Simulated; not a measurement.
## C4H7FSi: geometry relaxation (part 2 of 2)

Continued. System: C4H7FSi. Method: RKS PBE-D4/def2-SVP. It belongs to a series of runs on one base structure; here: end point B relaxed.

Geometry of the input (Å):
```
C  0.2835  -2.3020  1.3839
C  0.1412  -0.9678  1.2879
C  0.0162  0.3290  1.2118
Si 0.4799  1.2442  -0.3113
C  -0.6240  0.6750  -1.7558
F  0.0788  2.7975  -0.0342
H  1.2140  -2.7314  1.5806
H  -0.5401  -1.4678  0.5995
H  -0.2338  0.9302  2.1313
H  1.8493  1.1237  -0.6242
H  -0.4420  -0.3650  -1.9676
H  -1.6744  0.7889  -1.5021
H  -0.4621  1.3078  -2.6447
```

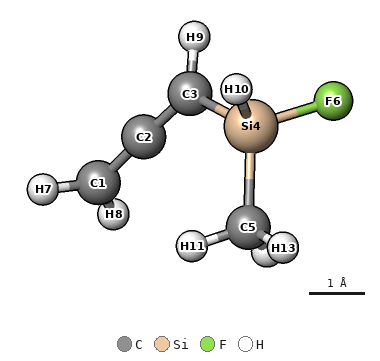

Fig. 1: The geometry at step 25 of the log (ball-and-stick view, seen at a tilt; atoms are numbered from 1 in the order of the input).

## Trajectory as extended XYZ, continued
```
13
Properties=species:S:1:pos:R:3:forces:R:3 step=4 energy=-14834.93684
C     0.1253   -2.2234    1.5052    0.1367  -0.2253  -2.4109
C     0.1733   -0.9112    1.4341    0.5874   2.7901   0.7790
C     0.0474    0.4374    1.3119    0.3351  -1.2021   0.3080
Si    0.3700    1.3222   -0.3037    0.8025   0.0906   0.0861
C    -0.6344    0.6674   -1.7430   -0.2058  -0.3255  -0.1226
F     0.0059    2.9109   -0.0538   -0.0650  -0.1482  -0.0088
H     1.0252   -2.9090    1.4076   -0.7352   0.6269   0.3168
H    -0.3203   -1.8173    0.4014   -0.2214  -1.7559   1.0798
H    -0.0582    1.0323    2.2491   -0.2727  -0.1985  -0.3142
H     1.8659    1.2835   -0.6688   -0.4914   0.0387   0.0727
H    -0.3954   -0.4064   -1.9645   -0.0800   0.3024   0.1643
H    -1.7322    0.7474   -1.5492    0.2810  -0.0155  -0.0780
H    -0.3861    1.2285   -2.6713   -0.0715   0.0223   0.1277
13
Properties=species:S:1:pos:R:3:forces:R:3 step=6 energy=-14836.19252
C     0.1027   -2.1598    1.3318    1.1202   2.2111  -0.5536
C     0.2560   -0.8220    1.4520   -0.2517  -0.9204  -0.0864
C     0.1458    0.4921    1.3386    0.4203  -0.3650   0.5771
Si    0.4114    1.3544   -0.2987    0.6705   0.4356  -0.1361
C    -0.6258    0.6607   -1.6995   -0.0311  -0.1959  -0.2105
F    -0.0307    2.9312   -0.0615    0.0381  -0.2655  -0.0117
H     0.9397   -2.8550    1.4492    0.1509  -0.1990   0.2514
H    -0.4265   -2.1869    0.3780   -1.3005  -1.0818  -0.1019
H    -0.0850    1.0531    2.2640   -0.5268   0.2097  -0.1858
H     1.8857    1.3639   -0.7086   -0.3938  -0.0071   0.0750
H    -0.3840   -0.4049   -1.9129    0.0183   0.0502   0.1664
H    -1.7235    0.7293   -1.5400    0.1251   0.0538   0.1065
H    -0.3793    1.2061   -2.6372   -0.0395   0.0742   0.1094
13
Properties=species:S:1:pos:R:3:forces:R:3 step=9 energy=-14836.94883
C     0.1964   -2.1116    1.1462   -0.7285  -0.2398  -0.2064
C     0.2541   -0.7973    1.3402   -0.2657  -0.6417  -0.3705
C     0.1756    0.5202    1.2943   -0.1284   0.0390   0.4161
Si    0.4723    1.4105   -0.3244    0.2124   0.2495  -0.0277
C    -0.5699    0.6701   -1.6917   -0.1415   0.0440  -0.0227
F    -0.0123    2.9670   -0.0361    0.0895  -0.1857  -0.1251
H     0.9706   -2.8668    1.4095   -0.0563   0.4695  -0.0563
H    -0.7576   -2.5526    0.6946    0.8733   0.4738   0.5330
H    -0.2254    1.1150    2.1539    0.2078  -0.2643  -0.2274
H     1.9312    1.4460   -0.7318   -0.1695   0.0393   0.0944
H    -0.2477   -0.3816   -1.8892   -0.0966   0.2657   0.0046
H    -1.6458    0.6671   -1.3890    0.2635  -0.0310  -0.1371
H    -0.4550    1.2764   -2.6214   -0.0600  -0.2181   0.1252
13
Properties=species:S:1:pos:R:3:forces:R:3 step=12 energy=-14836.99040 accepted=F
C     0.1245   -2.1353    1.2310    0.9913  -0.8607  -0.5903
C     0.1432   -0.8174    1.3027   -0.1664  -0.1485  -0.0871
C     0.1313    0.5022    1.2748   -0.1504  -0.0451   0.3115
Si    0.4629    1.4173   -0.3301    0.0255   0.2015  -0.0027
C    -0.5690    0.7102   -1.7254   -0.0353   0.0138   0.0066
F     0.0392    2.9885   -0.0512   -0.0055  -0.1032  -0.0431
H     1.0938   -2.7478    1.3351   -1.1715   0.7184   0.0940
H    -0.7579   -2.6888    0.8157    0.3260   0.2933   0.4479
H    -0.1530    1.0597    2.1975    0.1416  -0.0335  -0.2184
H     1.9262    1.4316   -0.6806   -0.0121  -0.0186   0.0161
H    -0.2660   -0.3456   -1.8969   -0.0217   0.0549  -0.0282
H    -1.6434    0.7119   -1.4412    0.0731   0.0146  -0.0544
H    -0.4452    1.2758   -2.6763    0.0054  -0.0868   0.1480
13
Properties=species:S:1:pos:R:3:forces:R:3 step=14 energy=-14837.07264
C     0.1541   -2.1436    1.1578    0.1448  -0.0975   0.0600
C     0.1285   -0.8294    1.2556   -0.0537   0.0418  -0.0120
C     0.1111    0.4899    1.2617    0.0119  -0.0332   0.0040
Si    0.4626    1.4284   -0.3296   -0.0590   0.0552   0.0609
C    -0.5714    0.7177   -1.7172    0.0014   0.0391  -0.0149
F     0.0455    2.9991   -0.0509   -0.0141  -0.0484  -0.0209
H     1.0770   -2.7173    1.3730   -0.1161   0.0737  -0.0500
H    -0.7472   -2.7175    0.8819   -0.0021   0.0100   0.0261
H    -0.1401    1.0384    2.1920    0.0455  -0.0152  -0.0480
H     1.9260    1.4359   -0.6722    0.0134  -0.0105   0.0106
H    -0.2869   -0.3430   -1.8712    0.0015  -0.0384  -0.0090
H    -1.6479    0.7458   -1.4523    0.0154   0.0129  -0.0039
H    -0.4247    1.2579   -2.6735    0.0111   0.0104  -0.0028
13
Properties=species:S:1:pos:R:3:forces:R:3 step=17 energy=-14837.08829
C     0.0972   -2.1508    1.1580   -0.0327  -0.0004   0.0162
C     0.1259   -0.8360    1.2545   -0.0014   0.0081  -0.0318
C     0.1713    0.4826    1.2721   -0.0049   0.0207   0.0630
Si    0.4177    1.4564   -0.3166   -0.0148   0.0009  -0.0209
C    -0.5328    0.6929   -1.7371    0.0148  -0.0219  -0.0616
F    -0.1416    2.9808   -0.0342    0.0183  -0.0226   0.0036
H     1.0229   -2.7486    1.2261   -0.0259   0.0091  -0.0030
H    -0.8547   -2.6959    1.0282    0.0422   0.0185   0.0101
H     0.0954    1.0211    2.2411    0.0254  -0.0479  -0.1078
H     1.8827    1.5904   -0.6424   -0.0382   0.0235   0.0245
H    -0.2478   -0.3747   -1.8509   -0.0054   0.0293   0.0127
H    -1.6246    0.7352   -1.5448    0.0246  -0.0012   0.0146
H    -0.3253    1.2086   -2.6988   -0.0020  -0.0161   0.0806
13
Properties=species:S:1:pos:R:3:forces:R:3 step=20 energy=-14837.09266
C     0.0356   -2.1492    1.1455   -0.1536  -0.1645   0.1039
C     0.1243   -0.8368    1.2387    0.0115   0.0085  -0.0266
C     0.2291    0.4785    1.2626    0.0725   0.0775   0.1675
Si    0.4008    1.4781   -0.3178    0.0021   0.1145   0.0513
C    -0.4954    0.6632   -1.7424   -0.0048  -0.0248  -0.0144
F    -0.2679    2.9574   -0.0174    0.0257  -0.0812  -0.0233
H     0.9422   -2.7867    1.1754   -0.1583   0.0895  -0.0733
H    -0.9534   -2.6565    1.0994    0.2797   0.1160   0.0049
H     0.2727    1.0071    2.2444   -0.0465  -0.1253  -0.2236
H     1.8525    1.7432   -0.6296   -0.0590  -0.0208   0.0092
H    -0.1424   -0.3826   -1.8696   -0.0212   0.0486   0.0033
H    -1.5873    0.6370   -1.5413    0.0609  -0.0132  -0.0107
H    -0.3242    1.2095   -2.6928   -0.0090  -0.0247   0.0319
13
Properties=species:S:1:pos:R:3:forces:R:3 step=23 energy=-14837.10728
C    -0.0835   -2.1242    1.1508    0.0697   0.0863  -0.1152
C     0.1230   -0.8213    1.2107    0.0327  -0.1033   0.1700
C     0.3480    0.4790    1.2587   -0.0301  -0.0075  -0.1027
Si    0.3653    1.5246   -0.2999   -0.0329   0.0305  -0.0235
C    -0.4176    0.6091   -1.7343   -0.0494  -0.0401  -0.0181
F    -0.4868    2.9057    0.0079    0.0559  -0.1011  -0.0221
H     0.7546   -2.8290    0.9838   -0.1109   0.0928   0.0498
H    -1.0971   -2.5510    1.2495    0.0371   0.0183  -0.0029
H     0.5620    0.9606    2.2344    0.0089  -0.0552  -0.0250
H     1.7721    1.9715   -0.6089   -0.0597  -0.0039   0.0206
H     0.0810   -0.3736   -1.8891   -0.0506   0.1020   0.0251
H    -1.4951    0.4199   -1.5322    0.1216  -0.0006  -0.0044
H    -0.3394    1.1910   -2.6762    0.0078  -0.0182   0.0483
13
Properties=species:S:1:pos:R:3:forces:R:3 step=25 energy=-14837.10462 accepted=F
C    -0.1408   -2.0971    1.1275   -0.0179  -0.0990   0.0470
C     0.1391   -0.8141    1.2192    0.0149   0.0918  -0.1142
C     0.4231    0.4749    1.2380   -0.0018  -0.0906   0.1648
Si    0.3877    1.5275   -0.3076   -0.2593   0.0989   0.0472
C    -0.3791    0.5824   -1.7258   -0.0025  -0.0263  -0.0199
F    -0.5730    2.8200    0.0585    0.0715   0.0148  -0.0714
H     0.6576   -2.8390    0.9535   -0.0191  -0.0131   0.0366
H    -1.1712   -2.4751    1.2534    0.0454   0.0332  -0.0560
H     0.6319    0.9485    2.2178    0.1026   0.0267  -0.0332
H     1.7371    2.1043   -0.6396    0.0015  -0.0509   0.0344
H     0.1783   -0.3594   -1.9084    0.0071   0.0153  -0.0331
H    -1.4257    0.3077   -1.4714    0.0820   0.0452  -0.0404
H    -0.3786    1.1818   -2.6597   -0.0243  -0.0460   0.0381
13
Properties=species:S:1:pos:R:3:forces:R:3 step=28 energy=-14837.11449
C    -0.1250   -2.1048    1.1388   -0.0232  -0.0410  -0.0079
C     0.1311   -0.8152    1.2214    0.0147   0.0086   0.0057
C     0.3939    0.4774    1.2521   -0.0258  -0.0051   0.0354
Si    0.3603    1.5261   -0.2993   -0.0083   0.0191   0.0067
C    -0.3894    0.5908   -1.7329   -0.0303  -0.0392  -0.0207
F    -0.5530    2.8596    0.0247   -0.0011   0.0036  -0.0152
H     0.6797   -2.8350    0.9437   -0.0201   0.0129   0.0232
H    -1.1477   -2.4980    1.2761    0.0325   0.0196  -0.0225
H     0.6449    0.9506    2.2222    0.0362  -0.0105  -0.0194
H     1.7395    2.0426   -0.6062   -0.0019   0.0013   0.0031
H     0.1669   -0.3521   -1.9179   -0.0125   0.0406   0.0031
H    -1.4428    0.3242   -1.5055    0.0427   0.0044  -0.0182
H    -0.3717    1.1960   -2.6622   -0.0029  -0.0144   0.0267
13
Properties=species:S:1:pos:R:3:forces:R:3 step=31 energy=-14837.11745
C    -0.1670   -2.0880    1.1321   -0.0769  -0.0399   0.0597
C     0.1330   -0.8087    1.2290   -0.0028   0.0086  -0.0698
C     0.4304    0.4767    1.2522    0.0255   0.0020   0.0975
Si    0.3470    1.5314   -0.2933    0.0196   0.0176   0.0073
C    -0.3628    0.5733   -1.7313   -0.0618  -0.0920  -0.0643
F    -0.6190    2.8276    0.0304   -0.0006  -0.0062  -0.0064
H     0.6060   -2.8427    0.9064   -0.0149   0.0145  -0.0073
H    -1.1978   -2.4491    1.3050    0.0818   0.0265  -0.0190
H     0.7497    0.9363    2.2100   -0.0117  -0.0149  -0.0460
H     1.7057    2.1031   -0.5960   -0.0117   0.0008   0.0012
H     0.2622   -0.3201   -1.9535   -0.0603   0.1002   0.0174
H    -1.3897    0.2187   -1.4911    0.1154   0.0364  -0.0370
H    -0.4110    1.2037   -2.6447   -0.0016  -0.0536   0.0666
13
Properties=species:S:1:pos:R:3:forces:R:3 step=33 energy=-14837.11680 accepted=F
C    -0.2161   -2.0733    1.1244    0.1151  -0.0330   0.1355
C     0.1299   -0.8040    1.2228   -0.0096  -0.0454  -0.0293
C     0.4692    0.4716    1.2522    0.0105   0.0206   0.0049
Si    0.3381    1.5384   -0.2862   -0.0395  -0.0103  -0.0148
C    -0.3354    0.5606   -1.7334   -0.0319  -0.1282  -0.0805
F    -0.6804    2.7954    0.0387    0.0295  -0.0441   0.0038
H     0.5297   -2.8554    0.8808   -0.1133   0.1210  -0.0242
H    -1.2420   -2.4057    1.3621    0.0226   0.0169  -0.0559
H     0.8446    0.9143    2.1983   -0.0327  -0.0475  -0.0627
H     1.6722    2.1660   -0.5896   -0.0187  -0.0084   0.0084
H     0.3627   -0.2670   -2.0031   -0.1342   0.1515   0.0470
H    -1.3239    0.1084   -1.4866    0.1826   0.0756  -0.0262
H    -0.4621    1.2129   -2.6252    0.0195  -0.0686   0.0940
13
Properties=species:S:1:pos:R:3:forces:R:3 step=36 energy=-14837.12213
C    -0.2483   -2.0621    1.1463   -0.0167   0.0221   0.0296
C     0.1258   -0.8006    1.2216    0.0370  -0.0109   0.0127
C     0.5014    0.4648    1.2406   -0.0099  -0.0171  -0.0270
Si    0.3286    1.5408   -0.2856    0.0231  -0.0166  -0.0006
C    -0.3089    0.5515   -1.7396    0.0104   0.0102   0.0078
F    -0.7390    2.7497    0.0556   -0.0032   0.0082  -0.0030
H     0.4605   -2.8531    0.8469   -0.0078   0.0138  -0.0052
H    -1.2755   -2.3705    1.4065    0.0131   0.0068  -0.0167
H     0.9227    0.8889    2.1732   -0.0057  -0.0054  -0.0095
H     1.6381    2.2249   -0.5822   -0.0436  -0.0251   0.0141
H     0.4255   -0.2275   -2.0320   -0.0159   0.0190   0.0021
H    -1.2614    0.0440   -1.4830    0.0243   0.0145  -0.0085
H    -0.4831    1.2117   -2.6132   -0.0051  -0.0194   0.0041
13
Properties=species:S:1:pos:R:3:forces:R:3 step=39 energy=-14837.12279
C    -0.2660   -2.0574    1.1602   -0.0204   0.0045  -0.0103
C     0.1291   -0.8021    1.2230    0.0310  -0.0012   0.0304
C     0.5234    0.4573    1.2334   -0.0394  -0.0103  -0.0171
Si    0.3220    1.5383   -0.2845    0.0126   0.0312   0.0085
C    -0.2949    0.5521   -1.7477   -0.0053  -0.0089   0.0059
F    -0.7697    2.7244    0.0666    0.0135  -0.0218  -0.0062
H     0.4244   -2.8578    0.8449   -0.0028  -0.0039   0.0003
H    -1.2949   -2.3486    1.4323    0.0140   0.0049  -0.0013
H     0.9626    0.8772    2.1594    0.0033  -0.0014  -0.0102
H     1.6156    2.2491   -0.5741   -0.0064  -0.0004   0.0006
H     0.4621   -0.1973   -2.0586   -0.0118   0.0131   0.0031
H    -1.2269    0.0092   -1.4894    0.0134   0.0067  -0.0129
H    -0.5004    1.2177   -2.6104   -0.0016  -0.0126   0.0091
13
Properties=species:S:1:pos:R:3:forces:R:3 step=41 energy=-14837.12298
C    -0.2794   -2.0545    1.1654   -0.0024  -0.0137  -0.0031
C     0.1282   -0.8031    1.2233    0.0185  -0.0030   0.0240
C     0.5316    0.4533    1.2286   -0.0080  -0.0052  -0.0104
Si    0.3185    1.5393   -0.2836   -0.0230   0.0318   0.0107
C    -0.2849    0.5527   -1.7516   -0.0132  -0.0259  -0.0152
F    -0.7896    2.7095    0.0708    0.0212  -0.0259  -0.0062
H     0.4004   -2.8618    0.8426   -0.0195   0.0106  -0.0016
H    -1.3062   -2.3363    1.4550    0.0145   0.0032  -0.0031
H     0.9934    0.8668    2.1465   -0.0095   0.0006  -0.0053
H     1.6021    2.2675   -0.5670    0.0132   0.0083  -0.0028
H     0.4878   -0.1758   -2.0747   -0.0201   0.0198   0.0071
H    -1.2022   -0.0152   -1.4930    0.0233   0.0122  -0.0099
H    -0.5131    1.2200   -2.6075    0.0050  -0.0129   0.0158
13
Properties=species:S:1:pos:R:3:forces:R:3 step=44 energy=-14837.12316
C    -0.2827   -2.0542    1.1683    0.0079  -0.0079  -0.0083
C     0.1303   -0.8046    1.2251    0.0038  -0.0053   0.0028
C     0.5345    0.4514    1.2262    0.0001   0.0075   0.0051
Si    0.3181    1.5401   -0.2836   -0.0156   0.0014   0.0006
C    -0.2820    0.5527   -1.7526   -0.0028  -0.0036  -0.0085
F    -0.7945    2.7040    0.0728    0.0046  -0.0028   0.0001
H     0.3901   -2.8644    0.8389   -0.0082   0.0053   0.0043
H    -1.3087   -2.3314    1.4630   -0.0029  -0.0002   0.0003
H     0.9982    0.8661    2.1423    0.0021   0.0007   0.0018
H     1.5995    2.2739   -0.5648    0.0068   0.0036  -0.0018
H     0.4951   -0.1674   -2.0805    0.0034  -0.0014  -0.0002
H    -1.1930   -0.0236   -1.4943   -0.0010  -0.0012   0.0044
H    -0.5185    1.2195   -2.6057    0.0019   0.0040  -0.0005
```

## Results in brief

- outcome: converged
- total energy: −14837.1232 eV
- mean-field energy: −14836.8435 eV
- largest force (length of the vector) at the end: 0.016 eV/Å
- wall time: 79 s (CPU time 2.6 min)
- peak memory: 0.18 GiB

Hardware used: 2 threads of AMD EPYC 7R43 (Zen 3). The host was shared, and the program was a development build.
